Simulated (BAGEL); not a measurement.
# CH5GaO2 (SMILES [CH3][Ga]([OH])[OH]) at B3LYP/cc-pVDZ (density fitting with cc-pvqz-jkfit)

Aim: the energy change on altering one bond length of CH5GaO2 at B3LYP/cc-pVDZ (density fitting with cc-pvqz-jkfit), from 2 runs. 

The calculation is run with BAGEL 1.2.2.

2 further runs of the same task are left out: 1 that didn't finish, 1 set aside as unsound or not needed.

## 1. Starting point

The species is CH5GaO2 (9 atoms), meant as a singlet with charge 0. As SMILES, `[CH3][Ga]([OH])[OH]`. Geometry: relaxed at PBE0-D4/def2-TZVP. This is one conformer, not always the lowest.

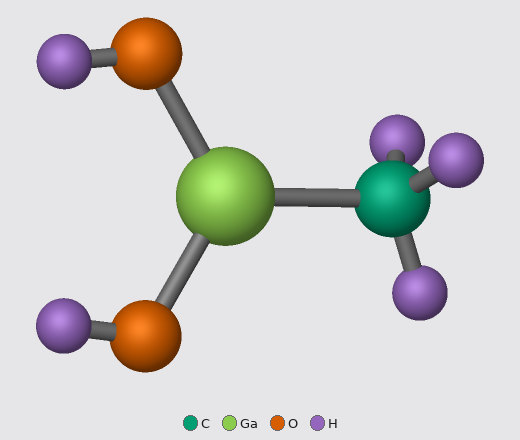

Viewed from a chosen angle; carbon teal, gallium green, oxygen orange, hydrogen purple.

## 2. The energy at B3LYP/cc-pVDZ (density fitting with cc-pvqz-jkfit)

Input file calc.json:

```json
{ "bagel": [

{
  "title": "molecule",
  "basis": "cc-pvdz.json",
  "df_basis": "cc-pvqz-jkfit",
  "angstrom": true,
  "geometry": [
    { "atom": "C", "xyz": [    0.139500,    0.740600,   -1.385600 ] },
    { "atom": "Ga", "xyz": [   -0.022300,   -0.180400,    0.314900 ] },
    { "atom": "O", "xyz": [    0.237900,   -1.947500,    0.443200 ] },
    { "atom": "O", "xyz": [   -0.435700,    0.706800,    1.814800 ] },
    { "atom": "H", "xyz": [    0.259800,    0.024500,   -2.197900 ] },
    { "atom": "H", "xyz": [    1.005300,    1.404900,   -1.368100 ] },
    { "atom": "H", "xyz": [   -0.746600,    1.349900,   -1.568800 ] },
    { "atom": "H", "xyz": [    0.141200,   -2.314500,    1.323600 ] },
    { "atom": "H", "xyz": [   -0.490700,    0.169600,    2.607000 ] }
  ]
},
{
  "title": "ks",
  "xc_func": "b3lyp"
},
{
  "title": "print",
  "file": "orbitals.molden",
  "orbitals": true
}

]}
```

The basis set cc-pVDZ is read from a file made from the Basis Set Exchange's data (not shown).

The run is started by

```console
$ BAGEL_NUM_THREADS=1 BAGEL calc.json > calc.out
```

Log:

```text
* using 1 threads per process

  ===============================================================
  ===============================================================

  *** Geometry ***

  { "atom" : "C", "xyz" : [      0.263617,      1.399531,     -2.618405 ] },
  { "atom" : "Ga", "xyz" : [     -0.042141,     -0.340907,      0.595075 ] },
  { "atom" : "O", "xyz" : [      0.449566,     -3.680242,      0.837527 ] },
  { "atom" : "O", "xyz" : [     -0.823354,      1.335658,      3.429475 ] },
  { "atom" : "H", "xyz" : [      0.490951,      0.046298,     -4.153429 ] },
  { "atom" : "H", "xyz" : [      1.899742,      2.654876,     -2.585334 ] },
  { "atom" : "H", "xyz" : [     -1.410870,      2.550941,     -2.964602 ] },
  { "atom" : "H", "xyz" : [      0.266829,     -4.373771,      2.501241 ] },
  { "atom" : "H", "xyz" : [     -0.927289,      0.320498,      4.926516 ] },

  Number of auxiliary basis functions:      791

  Since a DF basis is specified, we compute 2- and 3-index integrals:
    o Being stored without compression. Storage requirement is 0.056 GB

  Number of basis functions:       94
  Number of electrons      :       58

    * METHOD: MOLECULE                             1.03

  *** Kohn-Sham DFT ***

    * Removing 15907 points whose weight is below 1.00e-10
    * Grid points: 118247

  === Nuclear Repulsion ===
   287.7437801815

       - DIIS with orbital gradients will be used.

  === KS iteration (b3lyp / cc-pvdz.json) ===
      0      -2087.97213428          0.10876087           0.84
      1      -1955.14032647          0.24032158           0.75
      2      -2048.20930304          0.10958442           0.76
      3      -2040.05007583          0.16072017           0.78
      4      -2110.61774674          0.09010139           0.75
      5      -2098.11555203          0.09544043           0.77
      6      -2107.74878816          0.07392603           0.75
      7      -2115.76367678          0.03205412           0.76
      8      -2114.83123672          0.05274809           0.77
      9      -2116.47262374          0.00618192           0.75
     10      -2116.50022684          0.00112233           0.77
     11      -2116.50091086          0.00046329           0.76
     12      -2116.50101368          0.00029935           0.77
     13      -2116.50107907          0.00007415           0.76
     14      -2116.50108280          0.00002434           0.84
     15      -2116.50108326          0.00000436           0.85
     16      -2116.50108327          0.00000100           0.86
     17      -2116.50108327          0.00000028           0.76
     18      -2116.50108327          0.00000012           0.77
     19      -2116.50108327          0.00000004           0.77
     20      -2116.50108327          0.00000001           0.76
    * SCF iteration converged.

    * Permanent dipole moment:
           (    0.018331,     0.132941,    -0.259878) a.u.

    * METHOD: KS                                  17.61

    * METHOD: PRINT                                0.02

  ===============================================================
```

It took 19 s on 1 thread of Intel Xeon Platinum 8259CL at 2.50GHz (Skylake/Cascade Lake), shared host; peak memory 0.57 GiB.

## 3. The distorted shape at the same level

Input file job.json:

```json
{ "bagel" : [

{
  "title" : "molecule",
  "basis" : "cc-pvdz.json",
  "df_basis" : "cc-pvqz-jkfit",
  "angstrom" : true,
  "geometry" : [
    { "atom" : "C", "xyz" : [    0.121452,    0.848032,   -1.263735 ] },
    { "atom" : "Ga", "xyz" : [   -0.040348,   -0.072968,    0.436765 ] },
    { "atom" : "O", "xyz" : [    0.219852,   -1.840068,    0.565065 ] },
    { "atom" : "O", "xyz" : [   -0.453748,    0.814232,    1.936665 ] },
    { "atom" : "H", "xyz" : [    0.259800,    0.024500,   -2.197900 ] },
    { "atom" : "H", "xyz" : [    0.987252,    1.512332,   -1.246235 ] },
    { "atom" : "H", "xyz" : [   -0.764648,    1.457332,   -1.446935 ] },
    { "atom" : "H", "xyz" : [    0.123152,   -2.207068,    1.445465 ] },
    { "atom" : "H", "xyz" : [   -0.508748,    0.277032,    2.728865 ] }
  ]
},
{ "title" : "ks", "xc_func" : "b3lyp" },
{ "title" : "print", "file" : "orbitals.molden", "orbitals" : true }

]}
```

The basis set cc-pVDZ is read from a file made from the Basis Set Exchange's data (not shown).

The run is started by

```console
$ BAGEL_NUM_THREADS=1 BAGEL job.json > job.out
```

Log:

```text
* using 1 threads per process

  ===============================================================
  ===============================================================

  *** Geometry ***

  { "atom" : "C", "xyz" : [      0.229511,      1.602548,     -2.388113 ] },
  { "atom" : "Ga", "xyz" : [     -0.076247,     -0.137890,      0.825366 ] },
  { "atom" : "O", "xyz" : [      0.415460,     -3.477225,      1.067818 ] },
  { "atom" : "O", "xyz" : [     -0.857459,      1.538675,      3.659766 ] },
  { "atom" : "H", "xyz" : [      0.490951,      0.046298,     -4.153429 ] },
  { "atom" : "H", "xyz" : [      1.865636,      2.857893,     -2.355043 ] },
  { "atom" : "H", "xyz" : [     -1.444975,      2.753958,     -2.734311 ] },
  { "atom" : "H", "xyz" : [      0.232724,     -4.170754,      2.731533 ] },
  { "atom" : "H", "xyz" : [     -0.961394,      0.523515,      5.156807 ] },

  Number of auxiliary basis functions:      791

  Since a DF basis is specified, we compute 2- and 3-index integrals:
    o Being stored without compression. Storage requirement is 0.056 GB

  Number of basis functions:       94
  Number of electrons      :       58

    * METHOD: MOLECULE                             1.05

  *** Kohn-Sham DFT ***

    * Removing 15717 points whose weight is below 1.00e-10
    * Grid points: 118437

  === Nuclear Repulsion ===
   286.9850918119

       - DIIS with orbital gradients will be used.

  === KS iteration (b3lyp / cc-pvdz.json) ===
      0      -2088.03047307          0.10876112           0.87
      1      -1956.47584546          0.24207977           0.77
      2      -2048.58963109          0.10979145           0.81
      3      -2040.92787374          0.19474014           0.78
      4      -2088.32576018          0.14457376           0.77
      5      -2099.05076455          0.10464967           0.80
      6      -2115.48768760          0.03614462           0.77
      7      -2108.35152868          0.08455672           0.77
      8      -2114.74381081          0.05258712           0.77
      9      -2116.46446029          0.00585657           0.76
     10      -2116.48731533          0.00186616           0.77
     11      -2116.48990176          0.00061961           0.76
     12      -2116.49000173          0.00051386           0.76
     13      -2116.49020328          0.00006879           0.76
     14      -2116.49020672          0.00001560           0.76
     15      -2116.49020687          0.00000309           0.76
     16      -2116.49020688          0.00000094           0.78
     17      -2116.49020688          0.00000033           0.76
     18      -2116.49020688          0.00000008           0.75
     19      -2116.49020688          0.00000004           0.76
     20      -2116.49020688          0.00000002           0.76
     21      -2116.49020688          0.00000001           0.75
    * SCF iteration converged.

    * Permanent dipole moment:
           (    0.023066,     0.115742,    -0.291716) a.u.

    * METHOD: KS                                  18.27

    * METHOD: PRINT                                0.02

  ===============================================================
```

Wall time 20 s (1 thread of Intel Xeon Platinum 8259CL at 2.50GHz (Skylake/Cascade Lake), shared host); peak memory 0.57 GiB.

## 4. Results

Level: B3LYP/cc-pVDZ (density fitting with cc-pvqz-jkfit).

| quantity | value |
| --- | --- |
| first shape: total energy | -2116.50108 Eh |
| first shape: dipole moment | 0.74 D |
| first shape: HOMO energy | -7.84 eV |
| first shape: LUMO energy | -0.19 eV |
| first shape: HOMO–LUMO gap | 7.65 eV |
| distorted shape: total energy | -2116.49021 Eh |
| distorted shape: dipole moment | 0.80 D |
| distorted shape: HOMO energy | -7.85 eV |
| distorted shape: LUMO energy | -0.24 eV |
| distorted shape: HOMO–LUMO gap | 7.61 eV |
| energy change with the C1–H5 bond stretched from 1.090 to 1.253 Å | 0.296 eV |

**Reading.** With the C1–H5 bond stretched from 1.090 to 1.253 Å the energy rises by 0.30 eV (6.8 kcal/mol). The first shape isn't relaxed at this level, so the change isn't measured from a minimum.
